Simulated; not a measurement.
# CrI3: magnetic states

The task, for CrI3: compare magnetic states; the runs are relaxing cell and atoms, phonons and single point.

Program: an electronic-structure code. Level of theory: DFT PBE+U+D3(BJ), scalar-relativistic, plane waves, PAW. These are calculated values, not measurements.

## (1) The system as given

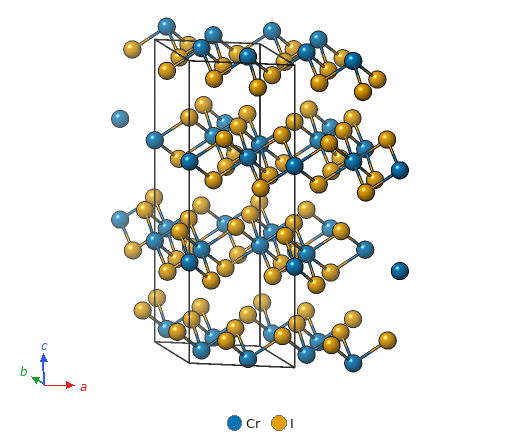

Start, viewed slightly off an axis; chromium blue, iodine amber. 2×2×1 cells are drawn. The cell drawn here is the conventional one.

Structure file:

```
Cr I
1.0
     3.43350    1.98233    6.60233
    -3.43350    1.98233    6.60233
     0.00000   -3.96466    6.60233
Cr I
2 6
Direct
  0.33333 0.33333 0.33333
  0.66667 0.66667 0.66667
  0.72900 0.42900 0.07900
  0.07900 0.72900 0.42900
  0.42900 0.07900 0.72900
  0.27100 0.57100 0.92100
  0.92100 0.27100 0.57100
  0.57100 0.92100 0.27100
```

## (2) Relaxing cell and atoms: CrI3, total moment held at 6 μB

Input file input.yaml:

```yaml
crystal:
  lattice:
    - [3.4335, 1.9823321493, 6.6023333333]
    - [-3.4335, 1.9823321493, 6.6023333333]
    - [0.0, -3.9646642985, 6.6023333333]
  atoms:
    - { symbol: Cr, position: [0.3333333333, 0.3333333333, 0.3333333333], spin: 3.0 }
    - { symbol: Cr, position: [0.6666666667, 0.6666666667, 0.6666666667], spin: 3.0 }
    - { symbol: I, position: [0.729, 0.429, 0.079] }
    - { symbol: I, position: [0.079, 0.729, 0.429] }
    - { symbol: I, position: [0.429, 0.079, 0.729] }
    - { symbol: I, position: [0.271, 0.571, 0.921] }
    - { symbol: I, position: [0.921, 0.271, 0.571] }
    - { symbol: I, position: [0.571, 0.921, 0.271] }
magnetization:
  spin_polarized: true
  initial_magnetization: 6
  spin_locking: { lock_magnetization: hard }
scf:
  occupations: { method: fixed }
output:
  forces: true
  stress: true
  populations: true
  write_density: true
  write_potential: true
  elf: true
  volumetric_format: npy
hamiltonian:
  dispersion: d3bj
  hubbard: { sites: [{ species: Cr, l: d, u_eff: 2.0 }] }
  xc: pbe
relax:
  f_tol: 0.004
  cell: { stress_tol: 0.03 }
kpoints:
  mp_grid: { grid: [5, 5, 5] }
```

Command:

```sh
$ dft run input.yaml --threads 4 --pin off --max-ram 10240MiB --backend cpu --events-out ev --progress --plain --runs-dir out
```

Standard output:

```text
Warning: RAYON_NUM_THREADS=4 ignored (pool sized by the plan → 4); use --threads N
Cr: projections on atomic orbitals take those of the free atom [Ne] 3s2 3p6 3d5 4s1, of charge +0.00 (hamiltonian.pseudopotentials.projection_atoms); the dataset's partial waves leave at most 7.0e-7 of an orbital's norm unspanned inside its sphere
I: projections on atomic orbitals take those of the free atom [Kr] 4d10 5s2 5p5, of charge +0.00 (hamiltonian.pseudopotentials.projection_atoms); the dataset's partial waves leave at most 9.4e-6 of an orbital's norm unspanned inside its sphere
Engine: dft, x86_64-unknown-linux-gnu
Pseudopotentials: kind: paw
Pseudopotential: Cr, paw, valence charge 14, recommended cutoff 420 eV (normal), Cr.paw
Pseudopotential: I, paw, valence charge 17, recommended cutoff 420 eV (normal), I.paw
Functional definition: PBE
  parameter kappa = 0.804
  parameter beta = 0.06672455060314922
  exchange = pbe_x(kappa = kappa, mu = beta*pi^2/3)
  correlation = pbe_c(beta = beta)
Crystal: 8 atoms, lattice volume = 269.626 Å³
Basis set: ecut = 420 eV, 5255 PW (Γ), exchange–correlation on 108×108×108 points (8 copies of the dense FFT grid, shifted against one another)
Bands: 82, of which v1, the nominal top of the filled ones, is band 65 counted from 1 (64 counted from 0)
Symmetry: 6 space group operations
Space group: R-3 (ITA 148), of the structure as read, at distance tolerance 6.5e-5 Å
Magnetic group: BNS 148.17 (UNI 1247), of the structure as read, at distance tolerance 6.5e-5 Å
k-points: 23 of 125
Non-local potential: Cr, projectors of the file, l = 0: 3, l = 1: 2, l = 2: 3, l = 3: 1
Non-local potential: I, projectors of the file, l = 0: 2, l = 1: 2, l = 2: 2, l = 3: 2
PAW form: soft (Blöchl's): semilocal exchange-correlation on the pseudo side does not see the compensation charge
PAW one-centre angular grid: Cr, 590 points (default); XC on 64 Gauss nodes
PAW one-centre angular grid: I, 590 points (default); XC on 64 Gauss nodes
Initial density: superposition of atomic densities (chi_scale 0.1, normalization cell, long waves kept (reshape's long-wave potential 0.08 eV rms))
Starting moments: Σ|m| = 6 μB on 2 of 8 sites
Initial wavefunctions: pseudopotential atomic-orbital guess
Functional: x = pbe(κ = 0.804, μ = 0.2195149727645171), c = pbe(β = 0.06672455060314922)
SCF iter   1: F=—  HF=-51837.847506 eV  |F-HF|=—  |Δ(HF+E_count)|=         —  Δρ=3.58e-2 (↑3.58e-2 ↓2.18e-2)  dr2=1.99e1  dr2_m=4.49e-1  M=6.000 μB ∫|m|=8.027 μB  β_m=0.30  ethr=3.10e-3  ⟨swp⟩=5.0  Hψ=11349  notcnv=0  defer=475
preconditioner: auto → Resta (q_TF=auto, 2.416 Å⁻¹)  ε∞=4.2  [insulator: Δε(μ)=0.290 eV  Ē_g=9.259 eV  n_scr=58 (ndim 8)  ℏωp=16.6 eV  f_vac=0.072  ε∞_Penn≈4.2]
spin=Collinear: Resta preconditioning applied to the charge; magnetization (m = ρ↑ − ρ↓) channel mixes plain (no charge-response kernel on spin).
SCF iter   2: F=—  HF=-51836.600606 eV  |F-HF|=—  |Δ(HF+E_count)|=    1.25e0  Δρ=2.83e-2 (↑2.83e-2 ↓1.45e-2)  dr2=3.33e0  dr2_m=3.61e-1  M=6.000 μB ∫|m|=7.604 μB  β_m=0.28  ethr=3.10e-3  ⟨swp⟩=3.5  Hψ=6347  notcnv=0  defer=628
SCF iter   3: F=—  HF=-51836.504437 eV  |F-HF|=—  |Δ(HF+E_count)|=   9.62e-2  Δρ=1.31e-2 (↑1.31e-2 ↓9.53e-3)  dr2=9.41e-1  dr2_m=1.53e-1  M=6.000 μB ∫|m|=7.937 μB  β_m=0.34  ethr=2.56e-3  ⟨swp⟩=2.5  Hψ=4237  notcnv=0  defer=633
SCF iter   4: F=—  HF=-51836.831866 eV  |F-HF|=—  |Δ(HF+E_count)|=   3.27e-1  Δρ=5.24e-3 (↑5.24e-3 ↓3.91e-3)  dr2=1.43e-1  dr2_m=2.89e-2  M=6.000 μB ∫|m|=8.083 μB  β_m=0.53  ethr=7.24e-4  ⟨swp⟩=2.0  Hψ=5185  notcnv=0  defer=629
SCF iter   5: F=—  HF=-51836.932474 eV  |F-HF|=—  |Δ(HF+E_count)|=   1.01e-1  Δρ=2.52e-3 (↑2.52e-3 ↓5.90e-4)  dr2=2.75e-2  dr2_m=3.69e-3  M=6.000 μB ∫|m|=8.066 μB  β_m=0.75  ethr=1.10e-4  ⟨swp⟩=3.2  Hψ=5066  notcnv=0  defer=689
SCF iter   6: F=—  HF=-51836.934083 eV  |F-HF|=—  |Δ(HF+E_count)|=   1.61e-3  Δρ=6.62e-4 (↑4.28e-4 ↓6.62e-4)  dr2=4.11e-3  dr2_m=5.18e-5  M=6.000 μB ∫|m|=8.072 μB  β_m=0.87  ethr=2.12e-5  ⟨swp⟩=3.1  Hψ=4818  notcnv=0  defer=689
SCF iter   7: F=—  HF=-51836.934400 eV  |F-HF|=—  |Δ(HF+E_count)|=   3.17e-4  Δρ=3.38e-4 (↑1.74e-4 ↓3.38e-4)  dr2=1.10e-3  dr2_m=2.10e-5  M=6.000 μB ∫|m|=8.050 μB  β_m=0.85  ethr=3.17e-6  ⟨swp⟩=2.0  Hψ=3808  notcnv=0  defer=690
SCF iter   8: F=—  HF=-51836.934395 eV  |F-HF|=—  |Δ(HF+E_count)|=   4.46e-6  Δρ=1.21e-4 (↑6.51e-5 ↓1.21e-4)  dr2=2.79e-5  dr2_m=1.94e-5  M=6.000 μB ∫|m|=8.034 μB  β_m=0.93  ethr=8.43e-7  ⟨swp⟩=2.0  Hψ=3802  notcnv=0  defer=690
SCF iter   9: F=—  HF=-51836.934346 eV  |F-HF|=—  |Δ(HF+E_count)|=   4.96e-5  Δρ=6.98e-5 (↑6.98e-5 ↓3.08e-5)  dr2=7.28e-6  dr2_m=5.35e-6  M=6.000 μB ∫|m|=8.025 μB  β_m=0.96  ethr=2.15e-8  ⟨swp⟩=2.9  Hψ=6419  notcnv=0  defer=644
SCF iter  10: F=—  HF=-51836.934348 eV  |F-HF|=—  |Δ(HF+E_count)|=   2.95e-6  Δρ=1.18e-5 (↑1.18e-5 ↓9.32e-6)  dr2=1.93e-7  dr2_m=2.41e-7  M=6.000 μB ∫|m|=8.022 μB  β_m=0.98  ethr=5.60e-9  ⟨swp⟩=2.5  Hψ=6469  notcnv=0  defer=644
SCF iter  11: F=-51836.934349 eV  HF=-51836.934349 eV  |F-HF|=2.97e-9  |Δ(HF+E_count)|=   3.56e-7  Δρ=2.72e-6 (↑2.72e-6 ↓1.63e-6)  dr2=5.72e-8  dr2_m=3.59e-9  M=6.000 μB ∫|m|=8.021 μB  ethr=7.69e-11  ⟨swp⟩=9.0  Hψ=21066  notcnv=0
SCF 1 converged in 11 iterations: F = -51836.934349 eV  dr2 = 5.72e-8
relax step   1: F+E_penalty+E_count = -51836.93434884 eV  Δ(F+E_penalty+E_count) = +0.000e0 eV  max|allowed force component| = 7.828e-2 eV/Å  Δτ_max = 0.0000 Å  P = +0.158 GPa  Ω = 269.626 Å³  (11 SCF iters, dr2 threshold 1.00e-7 eV, accepted)
[... from here on, the SCF cycles and remarks between the steps are left out, and one step in 2 is shown ...]
relax step   2: F+E_penalty+E_count = -51836.93390946 eV  Δ(F+E_penalty+E_count) = +4.394e-4 eV  max|allowed force component| = 1.096e-1 eV/Å  Δτ_max = 0.0557 Å  P = -0.120 GPa  Ω = 263.538 Å³  energy of the carried Pulay correction = +8.706e-4 eV  (7 SCF iters, dr2 threshold 3.83e-7 eV, rejected (line search))
relax step   4: F+E_penalty+E_count = -51836.94290226 eV  Δ(F+E_penalty+E_count) = -9.066e-4 eV  max|allowed force component| = 1.433e-3 eV/Å  Δτ_max = 0.0071 Å  P = -0.004 GPa  Ω = 266.176 Å³  energy of the carried Pulay correction = +4.909e-4 eV  (7 SCF iters, dr2 threshold 2.87e-8 eV, accepted)
relax step   5: F+E_penalty+E_count = -51836.94242536 eV  Δ(F+E_penalty+E_count) = +4.769e-4 eV  max|allowed force component| = 1.460e-3 eV/Å  Δτ_max = 0.0000 Å  P = -0.004 GPa  Ω = 266.176 Å³  stress off target by 9.37e-3 GPa  SCF on the basis re-selected at this cell (its energy is not comparable with the rows above)  (7 SCF iters)
[... 1 line left out ...]
SCF converged after 7 iterations
Stability checked in part: among states of this total moment the steps that led to this state did not find it unstable. No probe was made; neither looks for a lower state of another moment (fixed_total_moment; see scf.lower_state_search)
Magnetization: 6.0000 μB (68.0000 up, 62.0000 down)
Absolute magnetization: 8.0729 μB (∫|ρ↑−ρ↓|, with the PAW one-centre terms)
Spin contamination: 0.4538 ħ² per cell (⟨S²⟩ above its minimum at these occupations)
Per-site moments (μB) at R_I (Å): [(3.1923826749132203, 1.127838534283254), (3.1923826749132203, 1.1278385342832542), (-0.11073906337942171, 1.127838534283255), (-0.11073906337942126, 1.1278385342832546), (-0.11073906337942155, 1.1278385342832542), (-0.11073906337942141, 1.1278385342832542), (-0.11073906337942135, 1.1278385342832542), (-0.11073906337942116, 1.127838534283254)]
Free energy (F): -51836.942425 eV
Harris-Foulkes:  -51836.942425 eV  (|F-HF|=1.46e-11)
Internal energy: -51836.942425 eV  (E = F + TS)
E sigma→0 (E₀):  -51836.942425 eV
Fermi energy:    6.769688 (↑ 6.769688, ↓ 6.643589) eV
--- Per-component energies (eV) ---
  E_band       = -2811.210542
  E_kinetic    = 1813.836561
  E_local      = -16473.243997  (includes V_loc(G=0)·N_el)
  E_nonlocal   = -379.601804
  E_hartree    = 8169.315437
  E_xc         = -1043.695987
  E_vxc        = -1122.317634  (∫ρ·V_xc dr)
  E_hubbard    = 2.131085  (on-site DFT+U / exact-exchange correction)
  E_vhub       = -5.296442  (the Hubbard potential's part of the band-sum identity)
  E_paw        = -31292.267554  (= ΣΔE_a)
  E_vpaw       = -2983.218394  (= ΣTr[D̂ρ^β])
  E_aug_tail   = 0.000566  (compensation charges beyond the density's cutoff)
  E_ewald      = -12630.467750
  E_disp       = -2.948983  (pairwise vdW)
  E_smearing   = -0.000000  (= −TS)
  E_closure    = 0.000000  (closes the sum)
  Σ components = -51836.942425   (vs F -51836.942425, Δ=0.00e0)
--- Forces (eV/Å), atoms counted from 1 ---
  atom   1  Cr     0.00000000     0.00000000     0.00111019
  atom   2  Cr     0.00000000    -0.00000000    -0.00111019
  atom   3  I      0.00113076     0.00096063    -0.00035648
  atom   4  I     -0.00139731     0.00049895    -0.00035648
  atom   5  I      0.00026655    -0.00145958    -0.00035648
  atom   6  I     -0.00113076    -0.00096063     0.00035648
  atom   7  I      0.00139731    -0.00049895     0.00035648
  atom   8  I     -0.00026655     0.00145958     0.00035648
  max |Σ_I F_I| component: 1.30e-18 eV/Å
--- Stress (GPa, compression-positive) ---
       -0.001285       0.000000       0.000000
       -0.000000      -0.001285      -0.000000
        0.000000      -0.000000      -0.009372
  P = ⅓ Tr σ = -0.0040 GPa (-0.040 kbar)
--- Band table (eV; the first three rows and the last of 46) ---
[... 4 lines left out ...]
Occupation matrices written to <dir>
--- The result so far, ahead of a search for a lower minimum behind the relaxation; the run's own can be another ---
--- Relaxed structure (4 steps of the walk, 3 accepted, 1 SCFs on fresh bases) ---
  F+E_penalty+E_count = -51836.94242536 eV   max|allowed force component| = 1.460e-3 eV/Å   (the final SCF, on the basis selected at the relaxed cell)
  cell:  # Å, volume = 266.1762 Å³
    - [3.4332334296230256, 1.982178244800132, 6.518864173657041]
    - [-3.4332334296230256, 1.982178244800132, 6.518864173657041]
    - [1.6761067523443551e-19, -3.964356489550896, 6.5188641736720525]
  atoms:
    - { symbol: Cr, position: [0.3338822721135446, 0.3338822721135446, 0.33388227211354465] }
    - { symbol: Cr, position: [0.6661177278864553, 0.6661177278864553, 0.6661177278864553] }
    - { symbol: I, position: [0.7330441911380874, 0.42916978715776677, 0.07857943619063906] }
    - { symbol: I, position: [0.07857943619063901, 0.7330441911380873, 0.4291697871577667] }
    - { symbol: I, position: [0.42916978715776655, 0.07857943619063884, 0.7330441911380874] }
    - { symbol: I, position: [0.2669558088619125, 0.5708302128422331, 0.9214205638093611] }
    - { symbol: I, position: [0.9214205638093609, 0.26695580886191267, 0.5708302128422333] }
    - { symbol: I, position: [0.5708302128422332, 0.921420563809361, 0.26695580886191267] }
--- Löwdin populations: 8 sites ---
  site symbol       q [e]    m [muB]
     0     Cr     13.3469     3.4679
     1     Cr     13.3469     3.4679
     2      I     17.1435    -0.1725
     3      I     17.1435    -0.1725
     4      I     17.1435    -0.1725
     5      I     17.1435    -0.1725
     6      I     17.1435    -0.1725
     7      I     17.1435    -0.1725
  spilling = 0.003425 (of n_electrons = 130.000000)
--- Search for a lower minimum behind the relaxation: the rows below count on from the relaxation's ---
[... 3 lines left out ...]
spin=Collinear: Resta preconditioning applied to the charge; magnetization (m = ρ↑ − ρ↓) channel mixes plain (no charge-response kernel on spin).
[... 10 lines left out ...]
SCF 1 converged in 11 iterations: F = -51836.942425 eV  dr2 = 5.93e-8
a single-point calculation of the run's input, under the relaxation's own `scf.mixing.negative_modes` where the relaxation goes by `scf.lower_state_search: light` itself or types `scf.max_iter`, was made at the relaxed geometry, from the atoms, in 11 SCF iterations in all. It converged +0.0 meV from the relaxation's final energy, with moments (3.19, 3.19, -0.11, -0.11, -0.11, -0.11, -0.11, -0.11 Bohr magnetons, atom by atom), which does not count as lower, and the relaxation's result stands. No further magnetic order was relaxed to its end, and one can end lower (see `relax.adjacent_minimum`).
SCF converged after 7 iterations
Stability checked in part: among states of this total moment the steps that led to this state did not find it unstable. No probe was made; neither looks for a lower state of another moment (fixed_total_moment; see scf.lower_state_search)
Magnetization: 6.0000 μB (68.0000 up, 62.0000 down)
Absolute magnetization: 8.0729 μB (∫|ρ↑−ρ↓|, with the PAW one-centre terms)
Spin contamination: 0.4538 ħ² per cell (⟨S²⟩ above its minimum at these occupations)
Per-site moments (μB) at R_I (Å): [(3.1923826749132203, 1.127838534283254), (3.1923826749132203, 1.1278385342832542), (-0.11073906337942171, 1.127838534283255), (-0.11073906337942126, 1.1278385342832546), (-0.11073906337942155, 1.1278385342832542), (-0.11073906337942141, 1.1278385342832542), (-0.11073906337942135, 1.1278385342832542), (-0.11073906337942116, 1.127838534283254)]
Free energy (F): -51836.942425 eV
Harris-Foulkes:  -51836.942425 eV  (|F-HF|=1.46e-11)
Internal energy: -51836.942425 eV  (E = F + TS)
E sigma→0 (E₀):  -51836.942425 eV
Fermi energy:    6.769688 (↑ 6.769688, ↓ 6.643589) eV
--- Per-component energies (eV) ---
  E_band       = -2811.210542
  E_kinetic    = 1813.836561
  E_local      = -16473.243997  (includes V_loc(G=0)·N_el)
  E_nonlocal   = -379.601804
  E_hartree    = 8169.315437
  E_xc         = -1043.695987
  E_vxc        = -1122.317634  (∫ρ·V_xc dr)
  E_hubbard    = 2.131085  (on-site DFT+U / exact-exchange correction)
  E_vhub       = -5.296442  (the Hubbard potential's part of the band-sum identity)
  E_paw        = -31292.267554  (= ΣΔE_a)
  E_vpaw       = -2983.218394  (= ΣTr[D̂ρ^β])
  E_aug_tail   = 0.000566  (compensation charges beyond the density's cutoff)
  E_ewald      = -12630.467750
  E_disp       = -2.948983  (pairwise vdW)
  E_smearing   = -0.000000  (= −TS)
  E_closure    = 0.000000  (closes the sum)
  Σ components = -51836.942425   (vs F -51836.942425, Δ=0.00e0)
--- Forces (eV/Å), atoms counted from 1 ---
  atom   1  Cr     0.00000000     0.00000000     0.00111019
  atom   2  Cr     0.00000000    -0.00000000    -0.00111019
  atom   3  I      0.00113076     0.00096063    -0.00035648
  atom   4  I     -0.00139731     0.00049895    -0.00035648
  atom   5  I      0.00026655    -0.00145958    -0.00035648
  atom   6  I     -0.00113076    -0.00096063     0.00035648
  atom   7  I      0.00139731    -0.00049895     0.00035648
  atom   8  I     -0.00026655     0.00145958     0.00035648
  max |Σ_I F_I| component: 1.30e-18 eV/Å
--- Stress (GPa, compression-positive) ---
       -0.001285       0.000000       0.000000
       -0.000000      -0.001285      -0.000000
        0.000000      -0.000000      -0.009372
  P = ⅓ Tr σ = -0.0040 GPa (-0.040 kbar)
--- Band table (eV; the first three rows and the last of 46) ---
[... 4 lines left out ...]
--- Relaxed structure (4 steps of the walk, 3 accepted, 1 SCFs on fresh bases) ---
  F+E_penalty+E_count = -51836.94242536 eV   max|allowed force component| = 1.460e-3 eV/Å   (the final SCF, on the basis selected at the relaxed cell)
  cell:  # Å, volume = 266.1762 Å³
    - [3.4332334296230256, 1.982178244800132, 6.518864173657041]
    - [-3.4332334296230256, 1.982178244800132, 6.518864173657041]
    - [1.6761067523443551e-19, -3.964356489550896, 6.5188641736720525]
  atoms:
    - { symbol: Cr, position: [0.3338822721135446, 0.3338822721135446, 0.33388227211354465] }
    - { symbol: Cr, position: [0.6661177278864553, 0.6661177278864553, 0.6661177278864553] }
    - { symbol: I, position: [0.7330441911380874, 0.42916978715776677, 0.07857943619063906] }
    - { symbol: I, position: [0.07857943619063901, 0.7330441911380873, 0.4291697871577667] }
    - { symbol: I, position: [0.42916978715776655, 0.07857943619063884, 0.7330441911380874] }
    - { symbol: I, position: [0.2669558088619125, 0.5708302128422331, 0.9214205638093611] }
    - { symbol: I, position: [0.9214205638093609, 0.26695580886191267, 0.5708302128422333] }
    - { symbol: I, position: [0.5708302128422332, 0.921420563809361, 0.26695580886191267] }
--- Löwdin populations: 8 sites ---
  site symbol       q [e]    m [muB]
     0     Cr     13.3469     3.4679
     1     Cr     13.3469     3.4679
     2      I     17.1435    -0.1725
     3      I     17.1435    -0.1725
     4      I     17.1435    -0.1725
     5      I     17.1435    -0.1725
     6      I     17.1435    -0.1725
     7      I     17.1435    -0.1725
  spilling = 0.003425 (of n_electrons = 130.000000)
```

Run time: 89 s. Hardware: 4 threads of Intel Xeon 6975P-C (Granite Rapids), shared host; peak memory 1.5 GiB.

The steps of the relaxation:

```csv
step,E - E(step 1) (eV/cell),largest force component (eV/Å),pressure (GPa),volume (Å³)
1,0.0000,0.0783,0.16,269.63
2,0.0004,0.1096,-0.12,263.54
3,-0.0076,0.0056,-0.02,267.34
4,-0.0086,0.0014,0.00,266.18
5,-0.0081,0.0015,0.00,266.18
5,-0.0081,0.0015,0.00,266.18
```

Step 1 is the start. Step 5 repeats the geometry before it on a plane-wave basis chosen anew for that cell, so its energy need not be comparable with the rows above. Step 2 was tried and not accepted.

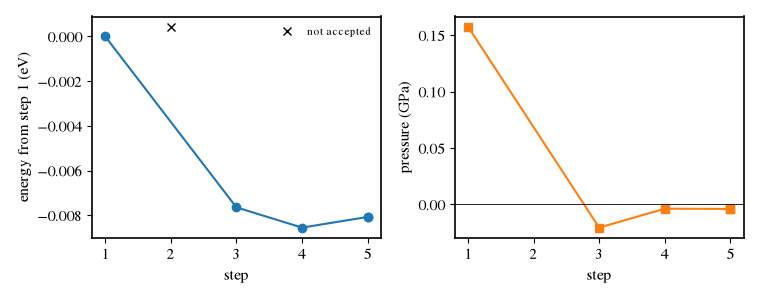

Energy and pressure along the relaxation.

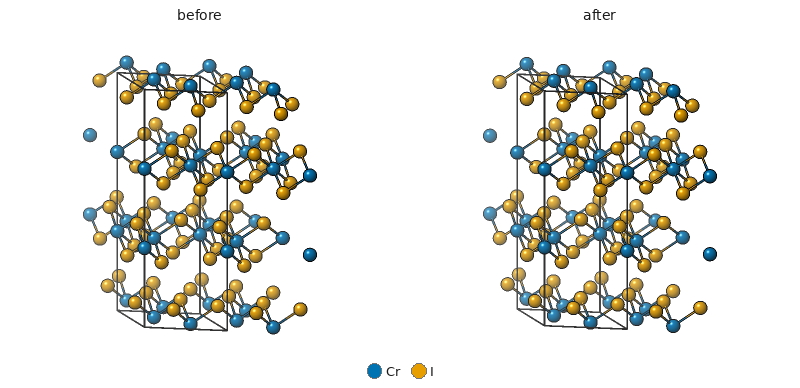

Before and after, at one scale.

Lengths and angles in the start's conventional setting:

|  | before | after | change |
| --- | --- | --- | --- |
| a (Å) | 6.867 | 6.866 | 0.0 % |
| b (Å) | 6.867 | 6.866 | 0.0 % |
| c (Å) | 19.807 | 19.557 | -1.3 % |
| volume (Å³/atom) | 33.70 | 33.27 | -1.3 % |
| shortest distance (Å) | 2.727 | 2.734 | +0.2 % |
| space group (0.01 Å) | R-3 | R-3 | same |

Forces and stress were held to the start's 6 operations: a distortion of lower symmetry was not tested.

Per atom:

| atom | moment in the atom's sphere (μB) | Löwdin electrons |
| --- | --- | --- |
| Cr1 | 3.19 | 13.35 |
| Cr2 | 3.19 | 13.35 |
| I3 | -0.11 | 17.14 |
| I4 | -0.11 | 17.14 |
| I5 | -0.11 | 17.14 |
| I6 | -0.11 | 17.14 |
| I7 | -0.11 | 17.14 |
| I8 | -0.11 | 17.14 |

The Löwdin counts miss 0.44 of the 130 electrons, which the atomic orbitals do not span, so they are no charges.

The maps below are laid out on this run's own conventional cell (a, b, c = 6.866, 6.866, 19.557 Å).

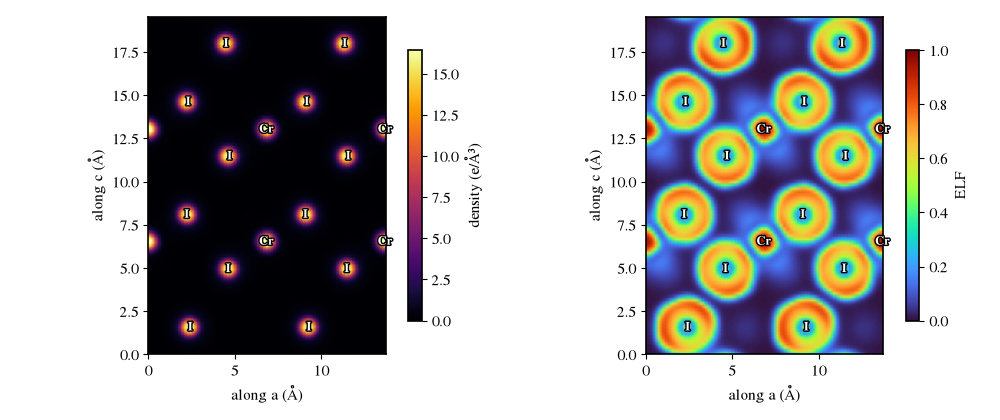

Density (left) and ELF (right) in a lattice plane of the grid's cell (edges 6.87 and 19.56 Å, at 0.000 of the third edge), which holds Cr and I. Only atoms in the plane are labelled; the density scale stops at 16.43 e/Å³. Both are smooth fields of the valence electrons: close to the nuclei they are not physical.

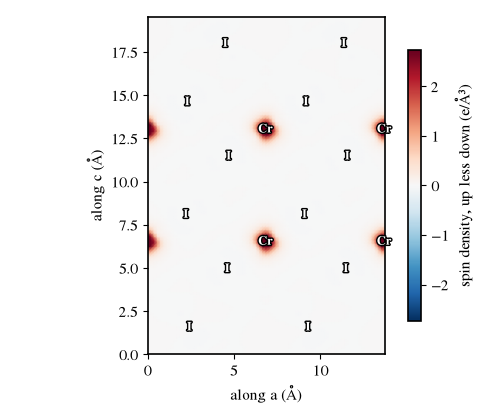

Spin density in a lattice plane of the grid's cell (edges 6.87 and 19.56 Å, at 0.000 of the third edge), which holds Cr and I.

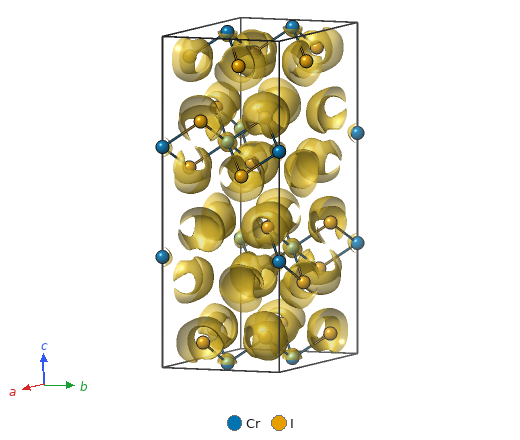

Surface of ELF = 0.70, drawn in one cell.

The highest ELF values outside the cores: 0.83 beside I, off the lines to its neighbours, 1.3 Å from I; 0.76 on the I–Cr line, 1.3 Å from I.

[end of part 1 of 3]
